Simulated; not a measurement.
# Transmission over the surface Brillouin zone: Fe(100) / one layer of Pt(100) / Fe(100)

Electrons pass Fe(100) / one layer of Pt(100) / Fe(100) along the stacking direction (PBE). Each point is one wave vector in the plane, which is kept on the way through; each spin is counted by itself, at 0.01 eV from the Fermi level. The mesh has 26 × 26 points. All parts share one lattice in the plane, so those that would have another are stretched or squeezed there. The atoms stand where they were built, without relaxation. Spin–orbit coupling is left out.

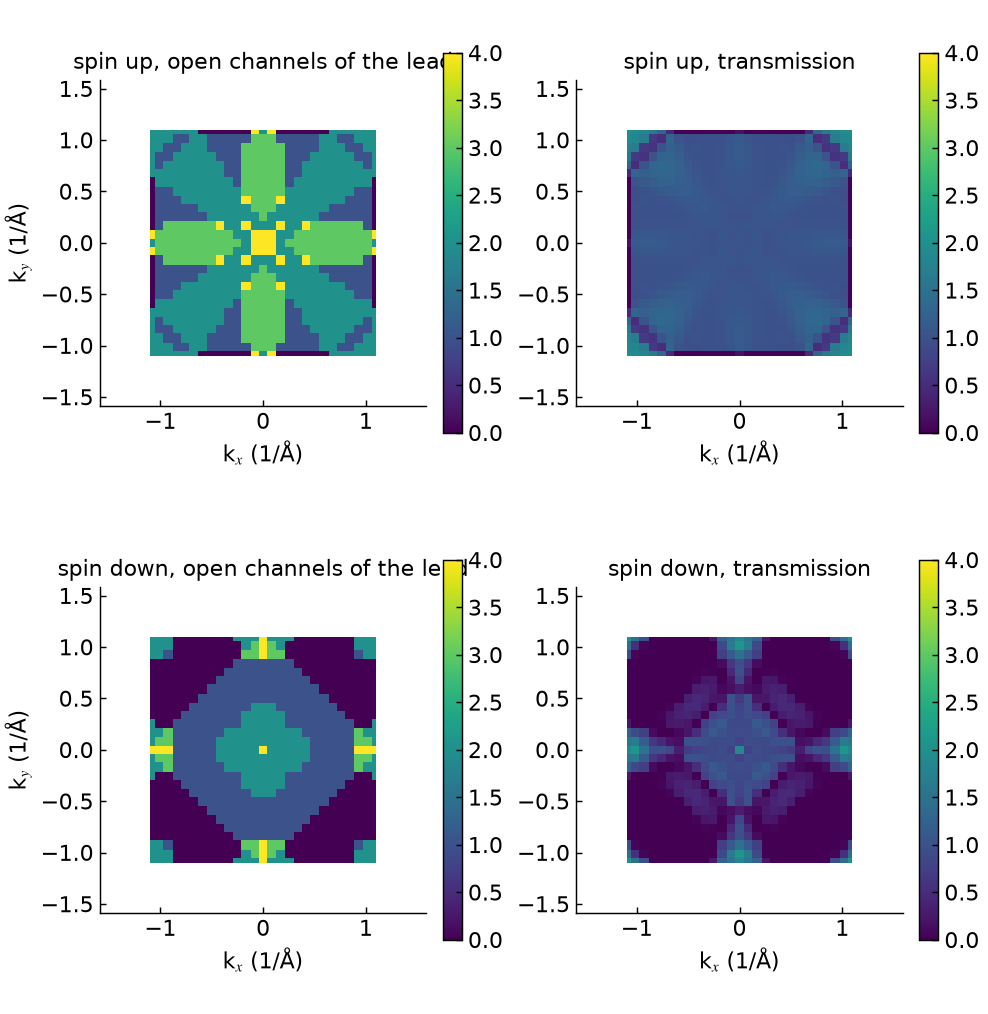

Averaged over the zone for spin up the lead offers 2.00 channels a cell and 1.0 pass, 51 %. Over 4 % of the zone the lead has no channel at this energy, so nothing can pass there. Averaged over the zone for spin down the lead offers 0.90 channels a cell and 0.34 passes, 38 %. Over 40 % of the zone the lead has no channel at this energy, so nothing can pass there.

Values given without a source come from calculations.

Cost of the run (SCF and transmission, PBE, spin-polarised, Fe13Pt, 14 atoms, k-mesh 13×13×2, cutoff 420 eV): 18 min of wall time on 4 threads of Intel Xeon Platinum 8259CL at 2.50GHz (Skylake/Cascade Lake), shared host.
